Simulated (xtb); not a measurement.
# SiNH6S+ (SMILES [NH3+][SiH2]S) at 3 levels

Aim: a comparison of 3 runs (GFN2-xTB, GFN0-xTB, GFN1-xTB) of SiNH6S+. 

The calculation is run with xtb 6.7.1.

## 1. Starting point

SiNH6S+: 9 atoms, total charge +1, spin state singlet. As SMILES, `[NH3+][SiH2]S`. Geometry: relaxed at GFN2-xTB. This is one conformer, not always the lowest.

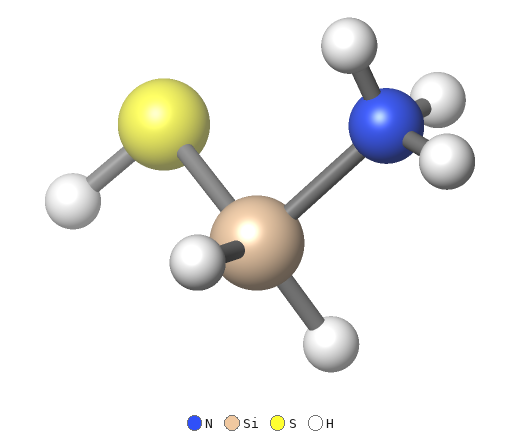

The structure, seen from a chosen angle (nitrogen blue, silicon light orange, sulfur yellow, hydrogen white).

## 2. Energy and gradient at GFN2-xTB (run 1)

Input file .CHRG:

```
1
```

Input file .UHF:

```
0
```

Input file struc.xyz:

```xyz
9

N     -0.502730     0.884910    -0.719410
Si     0.103370    -0.784330     0.030640
S      0.987140     0.046230     1.765330
H     -0.985150     0.760000    -1.611420
H      0.279850     1.524020    -0.878820
H     -1.147040     1.363230    -0.084930
H      0.997980    -1.241660    -1.016740
H     -1.159490    -1.480010     0.195700
H      1.426070    -1.072390     2.319650
```

Run with:

```sh
$ xtb struc.xyz --json --gfn 2 --grad --parallel 1 | tee xtb.out
```

The program printed:

```text
* xtb version 6.7.1
[...]
          :  # basis functions                  30          :
[...]
          :  # electrons                        20          :
[...]
          :  Hamiltonian                  GFN2-xTB          :
[...]
          :  net charge                          1          :
          :  unpaired electrons                  0          :
[...]
   *** convergence criteria satisfied after 14 iterations ***
[...]
         ::                     SUMMARY                     ::
         :::::::::::::::::::::::::::::::::::::::::::::::::::::
         :: total energy             -10.560854618733 Eh    ::
         :: gradient norm              0.000754869498 Eh/a0 ::
         :: HOMO-LUMO gap              3.865142684234 eV    ::
         ::.................................................::
         :: SCC energy               -10.656256860636 Eh    ::
         :: -> isotropic ES            0.118071508002 Eh    ::
         :: -> anisotropic ES         -0.002056566704 Eh    ::
         :: -> anisotropic XC         -0.002491482579 Eh    ::
         :: -> dispersion             -0.003877402912 Eh    ::
         :: repulsion energy           0.095402241903 Eh    ::
         :: add. restraining           0.000000000000 Eh    ::
         :: total charge               1.000000000000 e     ::
         :::::::::::::::::::::::::::::::::::::::::::::::::::::
[...]
        10        2.0000           -0.5609623             -15.2646 (HOMO)
        11                         -0.4189209             -11.3994 (LUMO)
[...]
     #   Z          covCN         q      C6AA      α(0)
     1   7          3.375    -0.301    27.738     7.822
     2  14          3.516     0.518    99.559    19.275
     3  16          1.801    -0.189   149.077    20.551
     4   1          0.860     0.241     0.918     1.501
     5   1          0.859     0.248     0.890     1.478
     6   1          0.859     0.248     0.890     1.478
     7   1          0.921     0.017     2.774     2.605
     8   1          0.921     0.017     2.772     2.604
     9   1          0.923     0.200     1.099     1.639
[...]
     #   Z sym  total        # sym  WBO       # sym  WBO       # sym  WBO
 ---------------------------------------------------------------------------
     1   7      3.507 --     4      0.941     6      0.935     5      0.935
                             2      0.612
     2  14      3.650 --     3      1.259     7      0.877     8      0.877
                             1      0.612
     3  16      2.317 --     2      1.259     9      0.928
     4   1      0.942 --     1      0.941
     5   1      0.938 --     1      0.935
     6   1      0.938 --     1      0.935
     7   1      1.000 --     2      0.877
     8   1      1.000 --     2      0.877
     9   1      0.960 --     3      0.928
 ---------------------------------------------------------------------------
[...]
molecular dipole:
                 x           y           z       tot (Debye)
 q only:       -0.289      -0.081      -0.530
   full:       -0.410      -0.065      -0.743       2.164
molecular quadrupole (traceless):
[...]
          | TOTAL ENERGY              -10.560854618733 Eh   |
          | GRADIENT NORM               0.000754869498 Eh/α |
          | HOMO-LUMO GAP               3.865142684234 eV   |
           -------------------------------------------------
[...]
```

Standard error:

```text
normal termination of xtb
```

It took 0.026 s on 1 thread of Arm Neoverse V1, shared host.

## 3. Energy and forces at GFN0-xTB (run 2)

Input file start.xyz:

```xyz
9

N     -0.502730     0.884910    -0.719410
Si     0.103370    -0.784330     0.030640
S      0.987140     0.046230     1.765330
H     -0.985150     0.760000    -1.611420
H      0.279850     1.524020    -0.878820
H     -1.147040     1.363230    -0.084930
H      0.997980    -1.241660    -1.016740
H     -1.159490    -1.480010     0.195700
H      1.426070    -1.072390     2.319650
```

Run with:

```sh
$ xtb start.xyz --gfn 0 -c 1 --grad -P 1 > out.txt 2> xtb.err
```

The program printed:

```text
* xtb version 6.7.1
[...]
          :  # basis functions                  36          :
[...]
          :  # electrons                        20          :
[...]
 Zeroth order Hamiltonian       ...        0 min,  0.000 sec ( 17.311%)
[...]
         ::                     SUMMARY                     ::
         :::::::::::::::::::::::::::::::::::::::::::::::::::::
         :: total energy              -9.654313222202 Eh    ::
         :: gradient norm              0.031698341621 Eh/a0 ::
         :: HOMO-LUMO gap              4.421453893435 eV    ::
         ::.................................................::
         :: H0 energy                -11.014988069311 Eh    ::
         :: repulsion energy           0.107554039475 Eh    ::
         :: electrostat energy         1.254730116491 Eh    ::
         :: -> Gsolv                   0.000000000000 Eh    ::
         ::    -> Gsasa                0.000000000000 Eh    ::
         ::    -> Gshift               0.000000000000 Eh    ::
         :: dispersion energy         -0.001609308858 Eh    ::
         :: short-range corr.          0.000000000000 Eh    ::
         :: add. restraining           0.000000000000 Eh    ::
         :: total charge               1.000000000000 e     ::
         :::::::::::::::::::::::::::::::::::::::::::::::::::::
[...]
        10        2.0000           -0.4214252             -11.4676 (HOMO)
        11                         -0.2589397              -7.0461 (LUMO)
[...]
     #   Z          covCN         q      C6AA      α(0)
     1   7          3.375    -1.389    75.679    13.026
     2  14          3.516     0.612   135.884    21.731
     3  16          1.801     0.034   137.159    19.747
     4   1          0.860     0.495     0.340     0.913
     5   1          0.859     0.485     0.352     0.929
     6   1          0.859     0.485     0.352     0.929
     7   1          0.921     0.053     2.287     2.365
     8   1          0.921     0.053     2.286     2.365
     9   1          0.923     0.173     1.247     1.746
[...]
     #   Z sym  total        # sym  WBO       # sym  WBO       # sym  WBO
 ---------------------------------------------------------------------------
     1   7      3.591 --     4      0.959     5      0.956     6      0.956
                             2      0.686
     2  14      3.711 --     3      1.159     8      0.894     7      0.894
                             1      0.686
     3  16      2.135 --     2      1.159     9      0.927
     4   1      0.970 --     1      0.959
     5   1      0.969 --     1      0.956
     6   1      0.969 --     1      0.956
     7   1      0.927 --     2      0.894
     8   1      0.927 --     2      0.894
     9   1      0.971 --     3      0.927
 ---------------------------------------------------------------------------
[...]
          | TOTAL ENERGY               -9.654313222202 Eh   |
          | GRADIENT NORM               0.031698341621 Eh/α |
          | HOMO-LUMO GAP               4.421453893435 eV   |
           -------------------------------------------------
[...]
```

Standard error:

```text
normal termination of xtb
```

Run time: 0.022 s. Hardware: 1 thread of Arm Neoverse V1, shared host.

## 4. Energy and gradient at GFN1-xTB (run 3)

Input file input.inp:

```
$chrg 1
$spin 0
$end
```

Input file coord:

```
$coord
     -0.950022014633      1.672237544943     -1.359487871317  n
      0.195340989503     -1.482168891328      0.057901208459  si
      1.865424246663      0.087362038741      3.335990219586  s
     -1.861663691675      1.436191854716     -3.045142471744  h
      0.528839855977      2.879980408452     -1.660729112844  h
     -2.167591453991      2.576131344874     -0.160494439764  h
      1.885908877854     -2.346397339903     -1.921360139952  h
     -2.191118544242     -2.796813561707      0.369819402589  h
      2.694881734545     -2.026523398787      4.383503204988  h
$end
```

Run with:

```sh
$ xtb coord --grad --json --gfn1 --input input.inp --parallel 1 > xtb.out
```

The program printed:

```text
* xtb version 6.7.1
[...]
[WARNING] Please study the warnings concerning your input carefully
-1- prog_main_parseArguments: The use of '--gfn1' is discouraged, please use '--gfn 1' next time
########################################################################
[...]
          :  # basis functions                  36          :
[...]
          :  # electrons                        20          :
[...]
          :  Hamiltonian                  GFN1-xTB          :
[...]
          :  net charge                          1          :
          :  unpaired electrons                  0          :
[...]
   *** convergence criteria satisfied after 10 iterations ***
[...]
         ::                     SUMMARY                     ::
         :::::::::::::::::::::::::::::::::::::::::::::::::::::
         :: total energy             -11.645506009185 Eh    ::
         :: gradient norm              0.041685769659 Eh/a0 ::
         :: HOMO-LUMO gap              5.544349782441 eV    ::
         ::.................................................::
         :: SCC energy               -11.738673637536 Eh    ::
         :: -> electrostatic           0.105919332737 Eh    ::
         :: repulsion energy           0.096043103515 Eh    ::
         :: dispersion energy         -0.002875475164 Eh    ::
         :: halogen bond corr.         0.000000000000 Eh    ::
         :: add. restraining           0.000000000000 Eh    ::
         :: total charge               1.000000000000 e     ::
         :::::::::::::::::::::::::::::::::::::::::::::::::::::
[...]
        10        2.0000           -0.6158424             -16.7579 (HOMO)
        11                         -0.4120913             -11.2136 (LUMO)
[...]
     #   Z sym  total        # sym  WBO       # sym  WBO       # sym  WBO
 ---------------------------------------------------------------------------
     1   7      3.430 --     4      0.900     6      0.896     5      0.896
                             2      0.707
     2  14      4.175 --     3      1.506     8      0.914     7      0.914
                             1      0.707
     3  16      2.467 --     2      1.506     9      0.880
     4   1      0.925 --     1      0.900
     5   1      0.928 --     1      0.896
     6   1      0.928 --     1      0.896
     7   1      0.994 --     2      0.914
     8   1      0.994 --     2      0.914
     9   1      0.952 --     3      0.880
 ---------------------------------------------------------------------------
[...]
          | TOTAL ENERGY              -11.645506009185 Eh   |
          | GRADIENT NORM               0.041685769659 Eh/α |
          | HOMO-LUMO GAP               5.544349782441 eV   |
           -------------------------------------------------
[...]
```

Standard error:

```text
normal termination of xtb
```

Run time: 0.026 s. Hardware: 1 thread of Arm Neoverse V1, shared host.

## 5. All runs side by side

```
run     level  energy (Eh)  HOMO energy (eV)  LUMO energy (eV)  HOMO–LUMO gap (eV)  wall time
  1  GFN2-xTB   -10.560855            -15.26            -11.40                3.87    0.026 s
  2  GFN0-xTB    -9.654313            -11.47             -7.05                4.42    0.022 s
  3  GFN1-xTB   -11.645506            -16.76            -11.21                5.54    0.026 s
```

## 6. Results

```
                       quantity         value
            run 3: total energy  -11.64551 Eh
             run 3: HOMO energy     -16.76 eV
             run 3: LUMO energy     -11.21 eV
           run 3: HOMO–LUMO gap       5.54 eV
       run 3: dispersion energy  -7.55 kJ/mol
run 3: largest force on an atom    1.504 eV/Å
```

**Reading.** The HOMO–LUMO gap runs from 3.87 eV (GFN2-xTB) to 5.54 eV (GFN1-xTB). All runs together took 0.074 s, the longest 0.026 s.
